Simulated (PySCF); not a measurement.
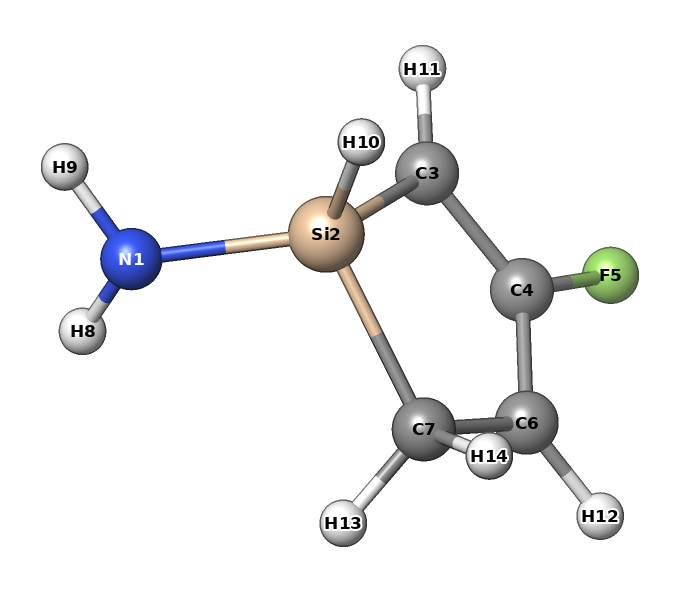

Charge 0, doublet. Computed geometry: GFN2-xTB optimisation. No frequency run is at hand to confirm it as a minimum. Computed with UKS B3LYP, pcH-1 on C F H N Si, non-relativistic (PySCF 2.14.0). Fermi-contact and spin-dipolar terms alone, no spin-orbit part.

**Which nucleus has the largest dipolar (anisotropic) hyperfine coupling?**

13C at C6: principal values −53.1, −51.7, 104.8 MHz.

List the isotropic and dipolar parts for the nuclei with the largest dipolar parts, one of each equivalent set.

| atom | isotope | a_iso (MHz) | dipolar part (MHz) |
| --- | --- | --- | --- |
| C6 | 13C | 55.1 | −53.1, −51.7, 104.8 |
| C3 | 13C | 46.6 | −45.4, −44.3, 89.6 |
| F5 | 19F | −30.5 | −66.2, 24.3, 42.0 |
| C4 | 13C | −51.1 | −26.5, 11.6, 14.9 |
| H12 | 1H | −42.4 | −25.5, −0.6, 26.1 |
| H11 | 1H | −36.2 | −22.6, −0.2, 22.8 |
| H14 | 1H | 51.6 | −4.0, −2.0, 6.0 |
| H13 | 1H | 57.9 | −3.7, −2.3, 6.0 |

The geometry is semi-empirical. Around Si such bond lengths and angles can be off by a tenth of an ångström or more and by several degrees, and values that hang on the shape move with them.

The PySCF run behind this (14 atoms in its input) took 69 s on one thread of Arm Neoverse V2, with a peak memory of 0.93 GiB. The host was shared with other jobs.
